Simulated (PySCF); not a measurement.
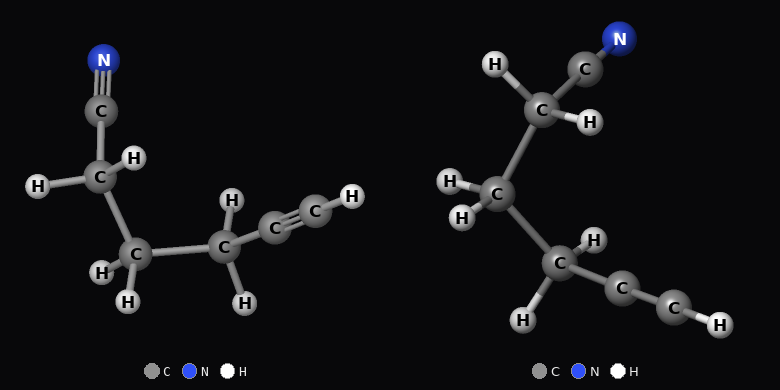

Both panels show the same species.

Computed geometry: PBE0-D3(BJ)/def2-SVP optimisation. No frequency run is at hand to confirm it as a minimum.

**Give the formula.**

C₆H₇N, 14 atoms: 6 carbon, 7 hydrogen and 1 nitrogen.

**Name functional groups in it.**

Among them: nitrile, alkyne.

**Does it have rings?**

It has no ring.

**Give the symmetry (Schoenflies symbol).**

C1.

More results for the same structure follow; atom numbers are the same in all pictures, views and colours differ.

## Shape

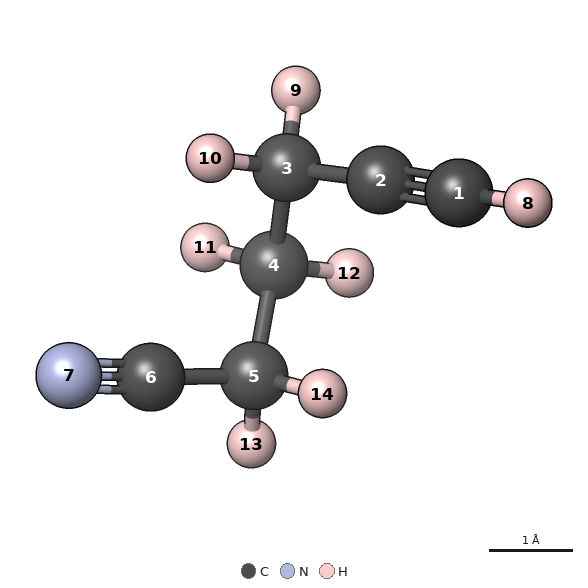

No frequency run is at hand to confirm it as a minimum.

What are the angles C2–C1–H8, C2–C3–C4, C2–C3–H10, C3–C4–C5, C3–C4–H11, C3–C4–H12, C4–C3–H10, C4–C5–C6, C4–C5–H13, C5–C4–H11, C5–C6–N7, C6–C5–H14?

```
    angle  degrees
 C2–C1–H8    179.0
 C2–C3–C4    113.1
C2–C3–H10    109.1
 C3–C4–C5    113.3
C3–C4–H11    108.9
C3–C4–H12    109.6
C4–C3–H10    109.7
 C4–C5–C6    112.7
C4–C5–H13    110.5
C5–C4–H11    109.6
 C5–C6–N7    178.3
C6–C5–H14    108.2
```

## Spin–spin coupling

No frequency run is at hand to confirm it as a minimum. Method: KT2/pcJ-1 indirect spin-spin coupling, non-relativistic, gas phase (PySCF 2.14.0). Isotopes: 13C, 1H, 15N.

Give the spin–spin coupling constants of these pairs, with the number of bonds between them: C6/N7, C5/N7, N7/H13, N7/H14.

```json
{"pair": "C6, N7", "bonds apart": "1", "J (Hz)": "−4.0"}
{"pair": "C5, N7", "bonds apart": "2", "J (Hz)": "5.0"}
{"pair": "N7, H13", "bonds apart": "3", "J (Hz)": "−1.1"}
{"pair": "N7, H14", "bonds apart": "3", "J (Hz)": "−1.1"}
```

## Quadrupole coupling

No frequency run is at hand to confirm it as a minimum. Electric field gradients from the ground-state density, PBE/pcJ-1 (PySCF 2.14.0), non-relativistic apart from any core potentials.

Give the largest field-gradient component, the quadrupole coupling constant and the asymmetry for 14N at N7 (Q = 20.44 mb).

```tsv
atom	V_zz (a.u.)	e²qQ/h (MHz)	η
N7	−0.871	−4.18	0.06
```

## Levels of theory compared

No frequency run is at hand to confirm it as a minimum. Program: PySCF 2.14.0.

Compare dipole (D), HOMO–LUMO gap (eV) at these levels: B97-2/pcJ-1; KT2/pcJ-1; LDA/pcJ-1; PBE/pcJ-1; PBE0/pcJ-1.

```csv
level,dipole (D),HOMO–LUMO gap (eV)
B97-2/pcJ-1,3.87,8.17
KT2/pcJ-1,3.75,6.17
LDA/pcJ-1,3.87,6.16
PBE/pcJ-1,3.77,6.24
PBE0/pcJ-1,3.88,8.47
```

Wall times with 14 atoms in the input: LDA/pcJ-1 indirect spin-spin coupling, 28 s; PBE0-D3(BJ)/def2-SVP geometry optimisation, 38 s; PBE/pcJ-1 indirect spin-spin coupling, 39 s; KT2/pcJ-1 indirect spin-spin coupling, 41 s; B97-2/pcJ-1 indirect spin-spin coupling, 45 s; PBE0/pcJ-1 indirect spin-spin coupling, 46 s. They ran on one thread (processor not recorded). The times give a sense of scale, and aren't a controlled comparison.
